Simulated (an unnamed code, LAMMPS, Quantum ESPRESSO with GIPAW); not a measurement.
# Melt-quench, DFT and GIPAW on a model amorphous silica with Si-H groups, part 3 of 3

LAMMPS, the unnamed code and Quantum ESPRESSO with GIPAW; PBE.

So far. Step 3 (Field gradients): The largest coupling is 6.6 MHz, on O34 (bridging Si-O-Si).

## 5. Magnetic response

Level of this step: DFT, PBE, plane-wave PAW (pslibrary 1.0.0 recipes), scalar-relativistic, GIPAW shieldings (Quantum ESPRESSO with GIPAW).

A weak, long-wave magnetic field induces currents, and the field that they make at each nucleus is its shielding.

nmr.in

```
&inputgipaw
  job = 'nmr'
  prefix = 'x'
  tmp_dir = './tmp/'
  restart_mode = 'from_scratch'
  verbosity = 'low'
  q_gipaw = 0.01
  spline_ps = .true.
  conv_threshold = 1.0d-12
  use_nmr_macroscopic_shape = .false.
  pawproj(1) = .true.
  pawproj(2) = .true.
  pawproj(3) = .true.
/
```

On the command line:

```sh
> mpirun -np 5 gipaw.x -in nmr.in > nmr.out
```

What it wrote:

```text
[banner, memory and clock lines left out]
[a note of our patched build left out]

     Parallelizing q-star over 1 images

     IMPORTANT: XC functional enforced from input :
     Exchange-correlation= PBE
                           (   1   4   3   4   0   0   0)
     Any further DFT definition will be discarded
     Please, verify this is what you really want

     Check: negative core charge=   -0.000003
[...]
projs nearly linearly dependent: l=0  n1,n2= 1, 2  s=  0.99968852
[...]
alpha_pv=     38.3849 eV

     spline_ps is .false., expect some extrapolation errors

     q-space interpolation up to    60.00 Rydberg

     GIPAW job: nmr
     NMR macroscopic correction: no
[...]
Computing the magnetic susceptibility     isolve=0    ethr=  0.1000E-11
     Starting from scratch
     k-point #    1 of     1      pool #  1

     End of magnetic susceptibility calculation

     f-sum rule (1st term):
          -219.2261         -0.0020         -0.0029
            -0.0050       -219.2053          0.0165
            -0.0052          0.0156       -219.1900

     f-sum rule (2nd term):
            -4.8662          0.0310          0.0037
             0.0308         -4.8441          0.0021
             0.0039          0.0020         -4.8552

     f-sum rule (should be  -224.0588):
          -224.0923          0.0290          0.0008
             0.0258       -224.0494          0.0185
            -0.0013          0.0177       -224.0452

[... susceptibilities left out ...]
     Contributions to the NMR chemical shifts: -------------------------------

     Macroscopic shape contribution in ppm:                    0.00
             0.0000          0.0000          0.0000
             0.0000          0.0000          0.0000
             0.0000          0.0000          0.0000

     Core contribution in ppm:

     Atom  1  Si  pos: (  0.551299  0.201075  0.575625)  core sigma:         837.79
     Atom  2  Si  pos: (  0.072492  0.216438  0.380969)  core sigma:         837.79
     Atom  3  Si  pos: (  0.641871  0.013238  0.824230)  core sigma:         837.79
     Atom  4  Si  pos: (  0.234107  0.270665  0.682431)  core sigma:         837.79
     Atom  5  Si  pos: (  0.727542  0.151609  0.149940)  core sigma:         837.79
[...]
Atom 15  Si  pos: (  0.161753  0.567948  0.829691)  core sigma:         837.79
     Atom 16  H   pos: (  0.074006  0.528986  0.419857)  core sigma:           0.00
     Atom 17  H   pos: (  0.355634  0.343734  0.065571)  core sigma:           0.00
     Atom 18  H   pos: (  0.545826  0.623143  0.719278)  core sigma:           0.00
     Atom 19  H   pos: (  0.714781  0.843746  0.499543)  core sigma:           0.00
     Atom 20  O   pos: (  0.878796  0.154991  0.057292)  core sigma:         271.07
     Atom 21  O   pos: (  0.985019  0.747356  0.312240)  core sigma:         271.07
     Atom 22  O   pos: (  0.714203  0.310184  0.230378)  core sigma:         271.07
     Atom 23  O   pos: (  0.343550  0.536885  0.267530)  core sigma:         271.07
     Atom 24  O   pos: (  0.409489  0.261986  0.661457)  core sigma:         271.07
[...]
Atom 47  O   pos: (  0.906006  0.284862  0.452537)  core sigma:         271.07

     Bare contribution in ppm:

     Atom  1  Si  pos: (  0.551299  0.201075  0.575625)  bare sigma:         -25.56
[...]
Atom  2  Si  pos: (  0.072492  0.216438  0.380969)  bare sigma:         -24.80
[...]
Atom  3  Si  pos: (  0.641871  0.013238  0.824230)  bare sigma:         -25.70
[...]
Atom  4  Si  pos: (  0.234107  0.270665  0.682431)  bare sigma:         -25.04
[...]
Atom  5  Si  pos: (  0.727542  0.151609  0.149940)  bare sigma:         -25.52
[...]
Atom 15  Si  pos: (  0.161753  0.567948  0.829691)  bare sigma:         -25.59
[...]
Atom 23  O   pos: (  0.343550  0.536885  0.267530)  Total sigma:         186.89
[...]
O      23    anisotropy:     53.49    eta:    0.7173
[...]
Atom 24  O   pos: (  0.409489  0.261986  0.661457)  Total sigma:         213.52
[...]
O      24    anisotropy:     88.21    eta:    0.0418
[...]
Atom 25  O   pos: (  0.770895  0.835362  0.820696)  Total sigma:         199.70
[...]
O      25    anisotropy:     80.11    eta:    0.1326
[...]
Atom 26  O   pos: (  0.509777  0.077378  0.452357)  Total sigma:         181.20
[...]
O      26    anisotropy:     41.60    eta:    0.8415
[...]
Atom 27  O   pos: (  0.628904  0.343127  0.503134)  Total sigma:         203.19
[...]
O      27    anisotropy:     71.76    eta:    0.1632
[...]
Atom 28  O   pos: (  0.913671  0.721537  0.595279)  Total sigma:         192.60
[...]
O      28    anisotropy:     66.01    eta:    0.1571
[...]
Atom 29  O   pos: (  1.036126  0.921694  0.767986)  Total sigma:         193.82
[...]
O      29    anisotropy:     48.29    eta:    0.2851
[...]
Atom 30  O   pos: (  0.154607  0.215339  0.536159)  Total sigma:         219.20
[...]
O      30    anisotropy:     89.64    eta:    0.0185
[...]
Atom 31  O   pos: (  0.667323  0.126534  0.689656)  Total sigma:         194.32
[...]
O      31    anisotropy:     68.47    eta:    0.1403
[...]
Atom 32  O   pos: (  0.179422  0.435989  0.712715)  Total sigma:         205.83
[...]
O      32    anisotropy:     82.03    eta:    0.1062
[...]
Atom 33  O   pos: (  0.284738  0.689663  0.787716)  Total sigma:         184.61
[...]
O      33    anisotropy:     57.80    eta:    0.5670
[...]
Atom 34  O   pos: (  0.162306  0.309376  0.259950)  Total sigma:         203.59
[...]
O      34    anisotropy:     85.66    eta:    0.2351
[...]
Atom 35  O   pos: (  0.644399  0.110501  0.973834)  Total sigma:         197.80
[...]
O      35    anisotropy:     66.19    eta:    0.2850
[...]
Atom 36  O   pos: (  0.057241  0.049531  0.330159)  Total sigma:         214.62
[...]
O      36    anisotropy:     86.24    eta:    0.0650
[...]
Atom 37  O   pos: (  0.491648  0.889939  0.791096)  Total sigma:         183.70
[...]
O      37    anisotropy:     51.15    eta:    0.3739
[...]
Atom 38  O   pos: (  0.447715  0.687855  0.050286)  Total sigma:         185.24
[...]
O      38    anisotropy:     86.82    eta:    0.3796
[...]
Atom 39  O   pos: (  0.192811  0.171360  0.823914)  Total sigma:         213.62
[...]
O      39    anisotropy:     74.87    eta:    0.0633
[...]
Atom 40  O   pos: (  0.135928  0.517920  0.059350)  Total sigma:         185.17
[...]
O      40    anisotropy:     60.32    eta:    0.3628
[...]
Atom 41  O   pos: (  0.726009  0.018573  0.268391)  Total sigma:         181.36
[...]
O      41    anisotropy:     69.75    eta:    0.1904
[...]
Atom 42  O   pos: (  0.535155  0.761285  0.316052)  Total sigma:         206.29
[...]
O      42    anisotropy:     90.38    eta:    0.2990
[...]
Atom 43  O   pos: (  0.803098  0.543911  0.389107)  Total sigma:         197.00
[...]
O      43    anisotropy:     43.99    eta:    0.0719
[...]
Atom 44  O   pos: (  0.998046  0.649028  0.863696)  Total sigma:         209.68
[...]
O      44    anisotropy:     68.16    eta:    0.2531
[...]
Atom 45  O   pos: (  0.092196  0.906590  0.047144)  Total sigma:         205.40
[...]
O      45    anisotropy:     69.41    eta:    0.1341
[...]
Atom 46  O   pos: (  0.268510  0.815935  0.249146)  Total sigma:         201.07
[...]
O      46    anisotropy:     82.88    eta:    0.1489
[...]
Atom 47  O   pos: (  0.906006  0.284862  0.452537)  Total sigma:         201.94
[...]
O      47    anisotropy:     74.37    eta:    0.1113
[...]
```

This build of gipaw.x prints that it isn't audited and that its numbers are no references by themselves.

The f-sum rule, a check on cutoff and mesh, is missed by at most 0.034 electrons on its diagonal, or 7.1e-4 an atom. Its off-diagonal terms don't vanish on a single k-point.

## 6. NMR parameters atom by atom

To read the numbers as a spectroscopist would, each atom is sorted by its first and second neighbours.

Reference lines, from the same functional and files: 17O: δ = (263.5 − σ) / 1.182, zero at liquid water, fitted to 7 measured sites in Al2O3, Li2SO4·H2O, MgO, Na2Si2O5 and SiO2, with a scatter of 5.0 ppm (standard error over the points kept). Those crystals were relaxed in atoms and cell by the unnamed code on the PAW set used for this model (soft_1). The σ that goes into the line is σ_iso plus the shape term of a spherical sample, 6.5 ppm here. No line is used for 1H: its fit to 5 measured sites scatters by 1.0 ppm, over our bar.

The shieldings hold no macroscopic shape term. Neighbours count within bond cut-offs, each next neighbour once, also across a shared edge; Qn counts bridges to any network cation, and angles are those at anions between two network cations; modifiers count anions within a fixed reach (Li 2.6, Na and Ca 3.0, Sr 3.2, Ba 3.4, K 3.45 Å to O), and bonds to H stay out of an anion's mean; (×n) marks like atoms. Qn is a tetrahedron with n bridging anions; a number in brackets is a coordination number. C_Q is for 2H and 17O.

```csv
atom,surroundings,further,mean bond (Å),bridge angle (°),σ_iso (ppm),span (ppm),δ_iso (ppm),C_Q (MHz),η_Q
Si1,Q4,next 4 Si,1.633,136,425.3,22.5,-,-,-
Si2,Q4,next 4 Si,1.614,159,447.9,14.8,-,-,-
Si3,Q4,next 4 Si,1.636,132,419.8,23.5,-,-,-
Si4,Q4,next 4 Si,1.620,149,439.5,8.8,-,-,-
Si5,Q4,next 4 Si,1.632,138,426.3,23.9,-,-,-
Si6,HSiO3,next 3 Si,1.634,144,405.4,34.5,-,-,-
Si7,Q4,next 4 Si,1.629,138,427.1,39.8,-,-,-
Si8,Q4,next 4 Si,1.615,148,436.7,9.1,-,-,-
Si9,Q4,next 4 Si,1.627,142,430.7,34.4,-,-,-
Si10,HSiO3,next 3 Si,1.644,146,403.7,26.0,-,-,-
Si11,Q4,next 4 Si,1.624,141,430.8,25.2,-,-,-
Si12,HSiO3,next 3 Si,1.636,136,397.1,14.5,-,-,-
Si13,Q4,next 4 Si,1.632,142,431.6,14.8,-,-,-
Si14,HSiO3,next 3 Si,1.644,138,397.3,8.8,-,-,-
Si15,Q4,next 4 Si,1.633,140,430.0,24.3,-,-,-
H16,H on Si,-,-,-,18.72,4.8,-,0.098,0.01
H17,H on Si,-,-,-,19.04,5.1,-,0.095,0.02
H18,H on Si,-,-,-,19.34,6.0,-,0.095,0.01
H19,H on Si,-,-,-,18.80,8.0,-,0.100,0.04
O20,bridging Si-O-Si,-,1.627,150,202.5,-,46.1,-6.18,0.09
O21,bridging Si-O-Si,-,1.624,140,196.1,-,51.5,-5.86,0.29
O22,bridging Si-O-Si,-,1.637,133,207.6,-,41.8,-6.01,0.37
O23,bridging Si-O-Si,-,1.648,125,186.9,-,59.3,-5.49,0.46
O24,bridging Si-O-Si,-,1.620,151,213.5,-,36.8,-6.38,0.18
O25,bridging Si-O-Si,-,1.642,145,199.7,-,48.5,-6.41,0.19
O26,bridging Si-O-Si,-,1.652,127,181.2,-,64.1,-5.50,0.39
O27,bridging Si-O-Si,-,1.625,136,203.2,-,45.5,-5.71,0.36
O28,bridging Si-O-Si,-,1.624,160,192.6,-,54.5,-6.50,0.08
O29,bridging Si-O-Si,-,1.632,127,193.8,-,53.4,-5.31,0.53
O30,bridging Si-O-Si,-,1.609,161,219.2,-,32.0,-6.58,0.04
O31,bridging Si-O-Si,-,1.635,131,194.3,-,53.0,-5.66,0.44
O32,bridging Si-O-Si,-,1.622,147,205.8,-,43.3,-6.11,0.18
O33,bridging Si-O-Si,-,1.632,137,184.6,-,61.2,-5.73,0.38
O34,bridging Si-O-Si,-,1.623,170,203.6,-,45.2,-6.61,0.01
O35,bridging Si-O-Si,-,1.635,129,197.8,-,50.1,-5.64,0.49
O36,bridging Si-O-Si,-,1.604,154,214.6,-,35.8,-6.16,0.11
O37,bridging Si-O-Si,-,1.639,125,183.7,-,62.0,-5.09,0.42
O38,bridging Si-O-Si,-,1.632,146,185.2,-,60.7,-5.82,0.17
O39,bridging Si-O-Si,-,1.623,139,213.6,-,36.7,-5.93,0.32
O40,bridging Si-O-Si,-,1.646,142,185.2,-,60.8,-6.13,0.18
O41,bridging Si-O-Si,-,1.638,140,181.4,-,64.0,-5.86,0.24
O42,bridging Si-O-Si,-,1.626,149,206.3,-,42.9,-6.28,0.15
O43,bridging Si-O-Si,-,1.634,132,197.0,-,50.7,-5.72,0.24
O44,bridging Si-O-Si,-,1.641,134,209.7,-,40.0,-6.30,0.34
O45,bridging Si-O-Si,-,1.619,147,205.4,-,43.6,-6.14,0.09
O46,bridging Si-O-Si,-,1.617,149,201.1,-,47.3,-5.94,0.14
O47,bridging Si-O-Si,-,1.623,151,201.9,-,46.6,-6.19,0.17
```

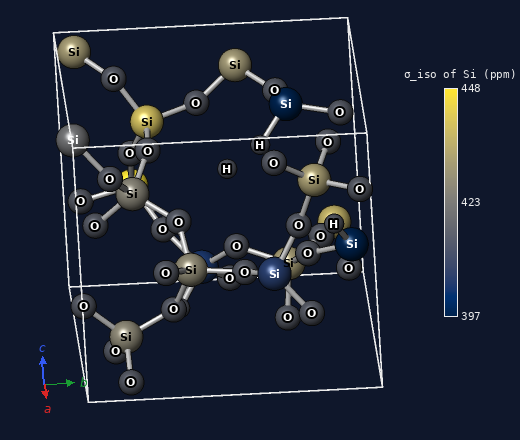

The Si atoms coloured by σ_iso. Bonds to atoms that aren't drawn are left out.

Gathered by surroundings (P_Q = |C_Q| (1 + η²/3)^½):

```csv
nucleus,surroundings,atoms,scale,mean (ppm),range (ppm),mean P_Q (MHz)
29Si,HSiO3,4,σ_iso,400.9,397.1 to 405.4,-
29Si,Q4,11,σ_iso,431.4,419.8 to 447.9,-
1H,H on Si,4,σ_iso,18.97,18.72 to 19.34,-
17O,bridging Si-O-Si,28,δ_iso,49.2,32.0 to 64.1,6.05
```

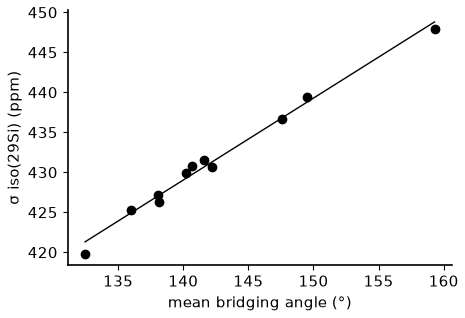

σ_iso of the Q4 sites against their mean bridging angle, with a straight-line fit.

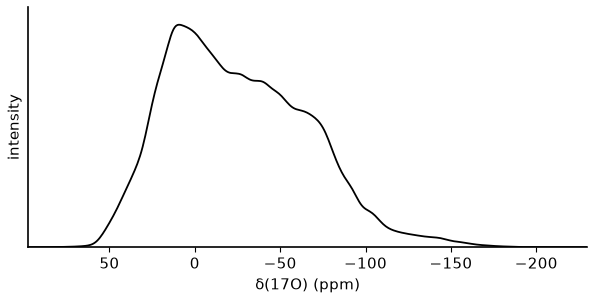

Simulated spectrum: 17O fast MAS, 9.4 T (54.3 MHz), central transition to second order, lines broadened by 8 ppm; rigid lattice, with dipolar and J couplings and satellite transitions left out. Well-separated maxima, weaker and overlapping ones left out (ppm: height): 9: 1.00.

## 7. A run with a fault

nmr.in: that of step 5 with these lines changed.

```diff
@@ -1,3 +1,3 @@
 &inputgipaw
-  job = 'nmr'
+  job = 'magres'
   prefix = 'x'
```

What it wrote:

```text
[banner, memory and clock lines left out]
[a note of our patched build left out]

     Parallelizing q-star over 1 images

     IMPORTANT: XC functional enforced from input :
     Exchange-correlation= PBE
                           (   1   4   3   4   0   0   0)
     Any further DFT definition will be discarded
     Please, verify this is what you really want

     Check: negative core charge=   -0.000003
[...]
projs nearly linearly dependent: l=0  n1,n2= 1, 2  s=  0.99968852
[...]
alpha_pv=     38.3849 eV

     spline_ps is .false., expect some extrapolation errors

     q-space interpolation up to    60.00 Rydberg

     GIPAW job: magres

     Error in routine gipaw_main:
     wrong or undefined job in input

     stopping ...
```

The program stopped with an error message. The fault: an unknown job.

## 8. Results

| Property | Result |
| --- | --- |
| non-bridging anions (with OH) per network cation | 0.00 |
| 29Si, HSiO3 | 4 atoms, mean σ_iso 400.9 ppm |
| 29Si in Q4 | 11 atoms, mean σ_iso 431.4 ppm |
| 1H, H on Si | 4 atoms, mean σ_iso 18.97 ppm |
| 17O, bridging Si-O-Si | 28 atoms, mean δ_iso 49.2 ppm, mean P_Q 6.05 MHz |

**Reading.** The 47 atoms fall into 4 classes of surroundings; 29Si covers σ_iso 397.1 to 447.9 ppm over HSiO3 and Q4. Over the 11 sites of class Q4, σ_iso rises with the mean bridging angle, by 1.0 ppm for each degree (correlation +0.99). The cell shrank by 0.5 % in volume. A cell this small, quenched at 100 K/ps, samples local units but gives no reliable shares of them. The Si-H groups were made from Si-F groups after the quench, so their surroundings are those of a fluorinated melt. In tests on four oxide crystals this set-up gave field gradients 4 to 9 % above those of a second PAW code at oxygen, and 6 % below at Al in corundum. Shieldings of H without the shape term lie 6.5 ppm below those of a spherical sample. Hydrogen's values are less sure: it is a fixed classical nucleus here, and the bulk susceptibility matters on its narrow scale. The response used a single k-point, (¼, ¼, ¼). In tests on three oxide cells of about 25 atoms that left errors of 1 to 3.5 ppm on Si and Al, under 1 ppm on B, Li and H and 5 to 12 ppm on O (r.m.s., against a shifted 2×2×2 mesh); other nuclei were not tested. Spans missed by up to 10 ppm on Si and Al and by tens of ppm on O, so none are given for anions.

[Banner, clock, file and message-heading lines were taken out of the pw.x and gipaw.x logs.]

[Logs are printed without paths, hosts, clocks, repeated set-up lines and the standing remarks that a program may print on its own settings, such as how far it seeks lower states.]

[Hosts, paths, dates, database ids (printed as entryN), source tags and the programs' standing remarks are cut or masked in the printed files.]

[Where a shifted k mesh is named, it is that of the shielding runs; field gradients and relaxations by the unnamed code can have run on the unshifted mesh.]

[This study's Quantum ESPRESSO runs used a patched development version (8.0dev).]
